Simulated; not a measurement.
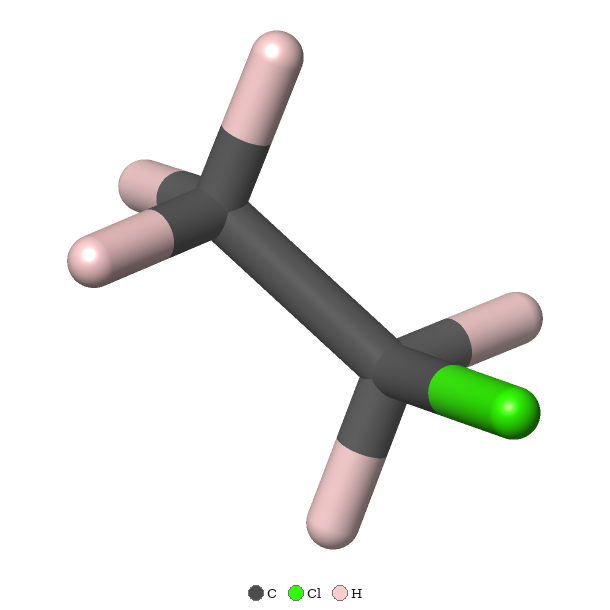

Starting geometry of the run.

Input:

```yaml
crystal:
  periodic: [false, false, false]
  atoms:
    - {symbol: C, position_ang: [-0.431478, 0.578610, -0.317950]}
    - {symbol: C, position_ang: [0.288511, -0.626410, 0.230130]}
    - {symbol: Cl, position_ang: [1.878187, -0.181505, 0.916621]}
    - {symbol: H, position_ang: [-1.397849, 0.272852, -0.729309]}
    - {symbol: H, position_ang: [0.146661, 1.051763, -1.112986]}
    - {symbol: H, position_ang: [-0.609027, 1.317766, 0.464562]}
    - {symbol: H, position_ang: [0.486738, -1.368138, -0.542815]}
    - {symbol: H, position_ang: [-0.269544, -1.101942, 1.035948]}
basis:
  gaussian: {orbitals: "6-31G*"}
hamiltonian: {xc: {name: PBE}, dispersion: d3bj}
md: {timestep: 0.5 fs, n_steps: 30, ensemble: nve, temperature: 1000, initial_velocities: maxwell_boltzmann, seed: 472}
```

It was started with:

```sh
dft run in.yaml --threads 2 --pin off --events-out ev --progress --plain --max-ram 4352MiB
```

What the program printed (its end):

```
mean field -14669.30983999 eV, -539.0871934043 hartree, gradient 9.4e-6 eV, S^2 0.000000; 1 other end points of the search recorded, 0 dependent functions left out
the calculation of the forces begins
reference -14669.30986026 eV, -539.0871941492 hartree; 17, 17 occupied and 42, 42 virtual orbitals, 785 factors
md step    30: t =    15.00 fs  T =   539.1 K  F+E_penalty+E_count = -14669.43955146 eV  E_kin = 0.418098 eV  conserved = -14669.02145317 eV  (45 SCF iters)
Total energy: -14669.43957173 eV, -539.0919609578 hartree
Atom 0 at    -0.470767     0.592163    -0.348795 Å, force     1.868944     0.552776     1.313314 eV/Å
Atom 1 at     0.189548    -0.708612     0.183483 Å, force     1.395478     3.025819    -0.230990 eV/Å
Atom 2 at     1.929940    -0.167410     0.941306 Å, force    -1.338428    -0.589988    -0.701589 eV/Å
Atom 3 at    -1.436179     0.465566    -0.747688 Å, force    -1.741995    -0.711712    -0.720385 eV/Å
Atom 4 at     0.107221     1.172388    -1.082878 Å, force     0.324885    -0.416038    -0.184455 eV/Å
Atom 5 at    -0.584393     1.296531     0.503246 Å, force    -0.010891    -0.248801    -0.063541 eV/Å
Atom 6 at     0.429251    -1.445549    -0.568272 Å, force     0.017068    -0.587528    -0.145104 eV/Å
Atom 7 at    -0.331621    -0.994337     1.066230 Å, force    -0.515062    -1.024529     0.732751 eV/Å
Dipole moment:    -0.506271    -0.074939    -0.215365 e Å
```

The run converged.

Timing: a run of the calculation behind this (8 atoms in its input) took 24 s on 2 threads of Arm Neoverse V1. The host was shared with other jobs. The program was a development build.
